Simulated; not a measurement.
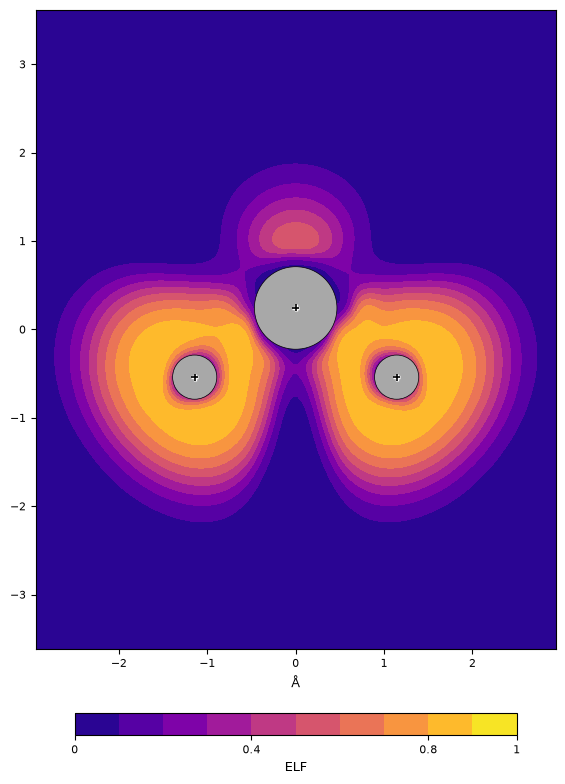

The electron localisation function on a plane through atoms (crosses mark nuclei in the plane; grey discs cover the cores).

These are results of RKS PBE0-D4/def2-TZVPPD, not measurements.

Candidates:
A. H2S···CO2 (SMILES S.O=C=O)
B. CCuOS (charge +1)
C. Cl···BF3 (SMILES [Cl-].FB(F)F) (charge −1)

### Which candidate gave the map?

Candidate C: Cl···BF3 on the plane of atoms F2, B3 and F5, which holds F and B. B–F (1.38 Å): the ELF peaks at about 0.85 between the atoms; a shared but strongly polarised pair.

Timing: 3 timed runs behind this (PBE0-D4/def2-TZVPPD) took 1 to 1.6 s of wall time each, on 4 threads of Intel Xeon 6975P-C or Intel Xeon Platinum 8488C. Shared hosts; development build.
